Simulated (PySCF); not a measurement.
**Geometry relaxation of C₂H₃Cl₂F (part 2 of 2)**

The same run, continued: C₂H₃Cl₂F; RKS PBE0-D4/def2-TZVP, density fitting (PySCF 2.14.0). The geometry is a transition state displaced along its imaginary mode. The reaction was set up to form F1–H8 and to break F1–C2 and C5–H8 (atoms counted from 1 in the order of the input); sticks are drawn by distance alone.

Geometry of the input (Å):
```
F  -0.7197  -1.1237  1.1501
C  -0.2534  -0.4721  -0.3621
Cl 0.7375  -1.6797  -1.0420
Cl -1.7309  -0.2538  -1.1756
C  0.4099  0.7260  0.2193
H  1.4918  0.7572  0.0927
H  -0.0814  1.6736  -0.0011
H  0.1461  0.3727  1.1186
```

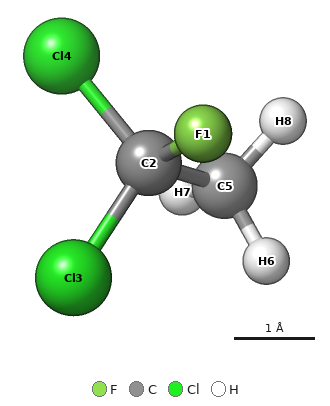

Figure 1. The geometry at step 26 of the log (ball-and-stick view, seen at a tilt; atoms are numbered from 1 in the order of the input).

**Trajectory as extended XYZ, continued**
```
8
Properties=species:S:1:pos:R:3:forces:R:3 step=15 energy=-29874.62489
F    -0.8197   -1.3407    0.7193    0.0014   0.0295  -0.0309
C    -0.3155   -0.5357   -0.2407   -0.0232   0.0092   0.0264
Cl    0.8026   -1.5212   -1.2079    0.0084  -0.0102  -0.0299
Cl   -1.6764   -0.0342   -1.2739    0.0170  -0.0281   0.0430
C     0.3842    0.6595    0.3881   -0.0254   0.0777  -0.0239
H     1.4480    0.6442    0.1624   -0.0054  -0.0064   0.0294
H    -0.0435    1.5926    0.0249    0.0362  -0.0496  -0.0042
H     0.2461    0.6083    1.4682   -0.0087  -0.0218  -0.0095
8
Properties=species:S:1:pos:R:3:forces:R:3 step=16 energy=-29874.62667
F    -0.8200   -1.3395    0.7192    0.0026   0.0501  -0.0522
C    -0.3220   -0.5280   -0.2392   -0.0321   0.0128   0.0400
Cl    0.7753   -1.5124   -1.2302    0.0065  -0.0068  -0.0412
Cl   -1.6918   -0.0021   -1.2511    0.0346  -0.0464   0.0713
C     0.3960    0.6550    0.3926   -0.0335   0.1275  -0.0375
H     1.4628    0.6133    0.1818   -0.0289  -0.0100   0.0460
H    -0.0053    1.5964    0.0165    0.0629  -0.0961   0.0012
H     0.2402    0.6174    1.4715   -0.0120  -0.0310  -0.0275
8
Properties=species:S:1:pos:R:3:forces:R:3 step=17 energy=-29874.63021
F    -0.8162   -1.3397    0.7193    0.0059   0.0756  -0.0845
C    -0.3291   -0.5182   -0.2373   -0.0358   0.0166   0.0555
Cl    0.7428   -1.4976   -1.2606   -0.0056   0.0070  -0.0445
Cl   -1.7122    0.0358   -1.2192    0.0606  -0.0714   0.1070
C     0.4097    0.6502    0.3982   -0.0394   0.1853  -0.0530
H     1.4799    0.5765    0.2069   -0.0715  -0.0123   0.0680
H     0.0409    1.6006    0.0053    0.0968  -0.1615   0.0124
H     0.2313    0.6302    1.4750   -0.0109  -0.0390  -0.0610
8
Properties=species:S:1:pos:R:3:forces:R:3 step=18 energy=-29874.63613
F    -0.8015   -1.3439    0.7202    0.0112   0.0969  -0.1184
C    -0.3328   -0.5085   -0.2347   -0.0302   0.0007   0.0741
Cl    0.7186   -1.4745   -1.2928   -0.0221   0.0256  -0.0385
Cl   -1.7331    0.0638   -1.1824    0.0719  -0.0896   0.1278
C     0.4196    0.6492    0.4034   -0.0496   0.2169  -0.0458
H     1.4919    0.5494    0.2339   -0.0877  -0.0149   0.0769
H     0.0784    1.6038   -0.0069    0.1196  -0.1937   0.0172
H     0.2189    0.6465    1.4774   -0.0132  -0.0416  -0.0931
8
Properties=species:S:1:pos:R:3:forces:R:3 step=19 energy=-29874.64441
F    -0.7837   -1.3491    0.7212    0.0200   0.1222  -0.1571
C    -0.3357   -0.4980   -0.2312   -0.0316  -0.0092   0.0886
Cl    0.6950   -1.4461   -1.3261   -0.0422   0.0430  -0.0298
Cl   -1.7555    0.0911   -1.1415    0.0964  -0.1110   0.1544
C     0.4292    0.6492    0.4096   -0.0442   0.2719  -0.0394
H     1.5040    0.5198    0.2664   -0.1454  -0.0098   0.0953
H     0.1201    1.6077   -0.0227    0.1501  -0.2649   0.0406
H     0.2012    0.6676    1.4799   -0.0032  -0.0422  -0.1523
8
Properties=species:S:1:pos:R:3:forces:R:3 step=20 energy=-29874.65395
F    -0.7451   -1.3637    0.7231    0.0340   0.1271  -0.1771
C    -0.3276   -0.4938   -0.2276   -0.0153  -0.0755   0.1148
Cl    0.7048   -1.4107   -1.3491   -0.0535   0.0493  -0.0178
Cl   -1.7686    0.0791   -1.1067    0.0444  -0.0967   0.1185
C     0.4245    0.6586    0.4130   -0.0887   0.1664   0.0192
H     1.4974    0.5310    0.2876    0.0004  -0.0286   0.0640
H     0.1182    1.6071   -0.0299    0.1167  -0.1061  -0.0239
H     0.1851    0.6845    1.4789   -0.0376  -0.0359  -0.0976
8
Properties=species:S:1:pos:R:3:forces:R:3 step=21 energy=-29874.70296
F    -0.5203   -1.4759    0.7047    0.2181   0.6317  -0.7847
C    -0.3027   -0.4856   -0.2255   -0.2226  -0.6408   0.2828
Cl    0.6723   -1.1873   -1.5594   -0.3899   0.1389   0.3320
Cl   -1.9046    0.0274   -0.8419    0.3634  -0.2229   0.1260
C     0.4171    0.6670    0.4111    0.1960   0.3422   0.7405
H     1.4947    0.4080    0.5355   -0.7868   0.2636  -0.1030
H     0.2868    1.5682   -0.2185    0.2665  -0.4764   0.4192
H    -0.0332    0.8361    1.4287    0.3554  -0.0371  -1.0125
8
Properties=species:S:1:pos:R:3:forces:R:3 step=22 energy=-29874.70326
F    -0.5919   -1.4143    0.7025    0.1111  -0.6868   0.7443
C    -0.3110   -0.5073   -0.2298   -0.0641   0.5275  -0.0941
Cl    0.6764   -1.2718   -1.4494    0.3842  -0.3372  -0.6024
Cl   -1.8668   -0.0580   -0.9284   -0.3529   0.3390  -0.2386
C     0.4080    0.6677    0.3833    0.2392  -0.1255   0.2789
H     1.4782    0.4246    0.4697   -0.3615   0.1195   0.0081
H     0.2780    1.5676   -0.2190    0.0404  -0.0993   0.0996
H    -0.0038    0.7936    1.3905    0.0031   0.2627  -0.1957
8
Properties=species:S:1:pos:R:3:forces:R:3 step=23 energy=-29874.53859
F    -0.4637   -1.4942    0.6856   -0.1022   0.6148  -0.8438
C    -0.3304   -0.4852   -0.2250    0.1860  -0.1769  -0.1290
Cl    0.5805   -1.1805   -1.6682   -0.6948   0.5264   0.9626
Cl   -1.9783    0.0535   -0.7686    0.8810  -0.4604   0.3599
C     0.4336    0.6603    0.4332   -0.5393  -1.1960  -1.5128
H     1.4706    0.4984    0.3479    1.3511  -0.4983   0.0643
H     0.2479    1.5917   -0.0179   -0.5202   1.1236  -0.7669
H     0.1505    0.6978    1.4332   -0.5617   0.0674   1.8662
8
Properties=species:S:1:pos:R:3:forces:R:3 step=24 energy=-29874.74728
F    -0.5203   -1.4645    0.6938    0.0430   0.1048  -0.1836
C    -0.3097   -0.4919   -0.2241   -0.0133  -0.2225  -0.0069
Cl    0.6332   -1.2217   -1.5577   -0.1207   0.1591   0.1667
Cl   -1.8935    0.0154   -0.8510    0.0139  -0.0542   0.0805
C     0.4186    0.6603    0.4130   -0.1939   0.2131   0.1917
H     1.4789    0.4447    0.4593    0.2054  -0.1042   0.1026
H     0.2681    1.5755   -0.1578    0.0328  -0.0701  -0.0348
H     0.0281    0.8031    1.4312    0.0329  -0.0265  -0.3159
8
Properties=species:S:1:pos:R:3:forces:R:3 step=25 energy=-29874.69542
F    -0.4450   -1.4935    0.6665    0.1178  -0.0850   0.0195
C    -0.3093   -0.5013   -0.2373   -0.1935  -0.0106   0.0688
Cl    0.5994   -1.1328   -1.6098    0.0000  -0.1188  -0.2476
Cl   -1.9629   -0.0578   -0.7437    0.1741   0.0538  -0.0353
C     0.4121    0.6575    0.3838    0.8454   0.2575   0.6561
H     1.4821    0.3187    0.6201   -1.4828   0.6025  -0.3900
H     0.4070    1.5396   -0.3105    0.0717  -0.8304   0.8071
H    -0.1112    0.8701    1.3527    0.4672   0.1314  -0.8786
8
Properties=species:S:1:pos:R:3:forces:R:3 step=26 energy=-29874.77715
F    -0.4435   -1.5001    0.6711    0.1036  -0.0152  -0.0233
C    -0.3043   -0.5068   -0.2319   -0.0836  -0.0301   0.0080
Cl    0.6223   -1.1509   -1.6021   -0.0735   0.0014  -0.0600
Cl   -1.9441   -0.0647   -0.7673    0.0997   0.0203  -0.0042
C     0.4061    0.6617    0.3933    0.2610  -0.1101   0.2886
H     1.4669    0.3933    0.5356   -0.4110   0.1409  -0.0370
H     0.3256    1.5476   -0.2400    0.0391  -0.1297   0.1102
H    -0.0509    0.8389    1.3765    0.0648   0.1229  -0.2823
8
Properties=species:S:1:pos:R:3:forces:R:3 step=27 energy=-29874.78483
F    -0.3820   -1.5453    0.6492    0.0844   0.1331  -0.1490
C    -0.2853   -0.5260   -0.2353   -0.0211  -0.1449   0.0316
Cl    0.6416   -1.1217   -1.6426   -0.1278   0.1058   0.1834
Cl   -1.9329   -0.1100   -0.7500   -0.0068  -0.0384  -0.0060
C     0.3872    0.6579    0.4032   -0.2725   0.2176   0.1634
H     1.4362    0.4283    0.5629    0.1378  -0.0459   0.0887
H     0.3045    1.5283   -0.2572    0.0276  -0.1792   0.1998
H    -0.1015    0.8643    1.3745    0.1786  -0.0481  -0.5117
8
Properties=species:S:1:pos:R:3:forces:R:3 step=28 energy=-29874.79600
F    -0.3485   -1.5454    0.6323   -0.0020   0.0638  -0.0872
C    -0.2858   -0.5138   -0.2369    0.0609  -0.0939  -0.0163
Cl    0.6096   -1.0835   -1.6730   -0.0815   0.1136   0.1536
Cl   -1.9472   -0.1018   -0.7137    0.0216  -0.0382   0.0337
C     0.3916    0.6617    0.4117    0.0527  -0.1362   0.0193
H     1.4385    0.4258    0.5949    0.0468  -0.0782   0.0037
H     0.3293    1.5329   -0.2296   -0.0175   0.1200  -0.0880
H    -0.0988    0.8624    1.3639   -0.0805   0.0487  -0.0190
8
Properties=species:S:1:pos:R:3:forces:R:3 step=29 energy=-29874.80145
F    -0.2941   -1.5510    0.6415    0.0097   0.0737  -0.0926
C    -0.2781   -0.5185   -0.2298   -0.0145  -0.0276   0.0284
Cl    0.6121   -1.0477   -1.6744   -0.0895   0.0047   0.0069
Cl   -1.9695   -0.1586   -0.6610    0.1518  -0.0323   0.0095
C     0.3878    0.6727    0.3999   -0.1403  -0.1643   0.1538
H     1.4268    0.4255    0.6041    0.0906  -0.0330   0.0546
H     0.3450    1.5297   -0.2602   -0.0341   0.1254  -0.1293
H    -0.1299    0.8961    1.3345    0.0264   0.0529  -0.0320
8
Properties=species:S:1:pos:R:3:forces:R:3 step=30 energy=-29874.80470
F    -0.2603   -1.5624    0.6192    0.0193  -0.0761   0.0795
C    -0.2649   -0.5190   -0.2308    0.0033   0.1022   0.0208
Cl    0.6162   -1.0101   -1.6876    0.0396  -0.0236  -0.0868
Cl   -1.9550   -0.1790   -0.6493   -0.0737   0.0114  -0.0328
C     0.3786    0.6779    0.4117    0.1243  -0.0541   0.0147
H     1.4142    0.4254    0.6629   -0.1397   0.0573  -0.0321
H     0.3623    1.5240   -0.2759    0.0013  -0.0523   0.0861
H    -0.1718    0.9215    1.3225    0.0254   0.0354  -0.0502
8
Properties=species:S:1:pos:R:3:forces:R:3 step=31 energy=-29874.80572
F    -0.2404   -1.5713    0.6137   -0.0056   0.0790  -0.0755
C    -0.2639   -0.5186   -0.2324    0.0049  -0.0819   0.0019
Cl    0.6091   -0.9953   -1.7085   -0.0416   0.0158   0.0676
Cl   -1.9630   -0.1892   -0.6352    0.0282  -0.0182   0.0017
C     0.3777    0.6760    0.4120    0.0548  -0.0062   0.0291
H     1.4108    0.4277    0.6651   -0.0527   0.0139  -0.0119
H     0.3636    1.5225   -0.2719   -0.0062  -0.0042   0.0190
H    -0.1742    0.9252    1.3200    0.0180   0.0021  -0.0325
8
Properties=species:S:1:pos:R:3:forces:R:3 step=32 energy=-29874.80564
F    -0.2553   -1.5589    0.6181   -0.0084  -0.0785   0.0359
C    -0.2682   -0.5148   -0.2315    0.0169   0.0347  -0.0298
Cl    0.5982   -1.0074   -1.7024    0.0091   0.0082   0.0017
Cl   -1.9631   -0.1739   -0.6397   -0.0052   0.0102   0.0072
C     0.3850    0.6749    0.4115   -0.0873   0.0373  -0.0243
H     1.4163    0.4261    0.6525    0.0692  -0.0394   0.0377
H     0.3686    1.5256   -0.2651   -0.0153   0.0238  -0.0278
H    -0.1614    0.9223    1.3225    0.0208   0.0039  -0.0014
8
Properties=species:S:1:pos:R:3:forces:R:3 step=33 energy=-29874.80605
F    -0.2463   -1.5666    0.6142    0.0013   0.0168   0.0031
C    -0.2641   -0.5171   -0.2328    0.0033  -0.0067   0.0238
Cl    0.6118   -0.9995   -1.6998    0.0057   0.0006  -0.0229
Cl   -1.9603   -0.1870   -0.6418   -0.0134   0.0009  -0.0075
C     0.3779    0.6790    0.4107    0.0125  -0.0339   0.0031
H     1.4102    0.4326    0.6602    0.0078   0.0001  -0.0004
H     0.3595    1.5260   -0.2711   -0.0024   0.0138  -0.0068
H    -0.1699    0.9269    1.3198   -0.0150   0.0087   0.0068
8
Properties=species:S:1:pos:R:3:forces:R:3 step=34 energy=-29874.80608
F    -0.2431   -1.5663    0.6121    0.0008  -0.0051  -0.0046
C    -0.2645   -0.5167   -0.2336   -0.0004  -0.0003  -0.0084
Cl    0.6067   -0.9950   -1.7071   -0.0082   0.0019   0.0150
Cl   -1.9628   -0.1870   -0.6375    0.0034  -0.0020  -0.0024
C     0.3787    0.6780    0.4101    0.0141  -0.0001   0.0226
H     1.4106    0.4291    0.6633   -0.0257   0.0079  -0.0056
H     0.3644    1.5246   -0.2731   -0.0002   0.0018   0.0030
H    -0.1734    0.9293    1.3170    0.0158  -0.0038  -0.0204
8
Properties=species:S:1:pos:R:3:forces:R:3 step=35 energy=-29874.80611
F    -0.2447   -1.5654    0.6123   -0.0024  -0.0001  -0.0024
C    -0.2653   -0.5160   -0.2340    0.0038  -0.0036  -0.0011
Cl    0.6063   -0.9962   -1.7059   -0.0021   0.0014   0.0025
Cl   -1.9630   -0.1858   -0.6392    0.0001  -0.0003   0.0000
C     0.3787    0.6786    0.4094    0.0029   0.0045  -0.0114
H     1.4103    0.4303    0.6603    0.0038  -0.0021   0.0022
H     0.3635    1.5259   -0.2732   -0.0040  -0.0046   0.0067
H    -0.1711    0.9288    1.3170   -0.0025   0.0050   0.0028
8
Properties=species:S:1:pos:R:3:forces:R:3 step=36 energy=-29874.80611
F    -0.2457   -1.5653    0.6107    0.0008  -0.0004   0.0035
C    -0.2653   -0.5158   -0.2354    0.0021  -0.0005   0.0032
Cl    0.6073   -0.9962   -1.7062    0.0017   0.0016  -0.0037
Cl   -1.9625   -0.1855   -0.6417   -0.0051   0.0017  -0.0023
C     0.3781    0.6791    0.4084   -0.0032  -0.0115   0.0137
H     1.4099    0.4316    0.6596    0.0014  -0.0006  -0.0002
H     0.3615    1.5263   -0.2732    0.0005   0.0119  -0.0105
H    -0.1720    0.9293    1.3163    0.0015  -0.0019  -0.0044
8
Properties=species:S:1:pos:R:3:forces:R:3 step=37 energy=-29874.80612
F    -0.2455   -1.5651    0.6102   -0.0003  -0.0008   0.0007
C    -0.2656   -0.5155   -0.2358    0.0015  -0.0004   0.0001
Cl    0.6063   -0.9954   -1.7074   -0.0005   0.0010   0.0002
Cl   -1.9633   -0.1854   -0.6414   -0.0014   0.0004  -0.0011
C     0.3779    0.6792    0.4078    0.0011  -0.0027   0.0023
H     1.4096    0.4312    0.6592   -0.0002   0.0000  -0.0002
H     0.3621    1.5265   -0.2744   -0.0007   0.0022  -0.0011
H    -0.1723    0.9297    1.3154    0.0003   0.0005  -0.0015
```

**Results in brief**

```tsv
quantity	value
outcome	converged
total energy	−29874.8061 eV
largest force (length of the vector) at the end	0.004 eV/Å
hardware	4 threads of Intel Xeon @ 2.50GHz, 180 GiB of memory available, shared host
wall time	13 min (CPU time 44 min)
peak memory	1.7 GiB
```
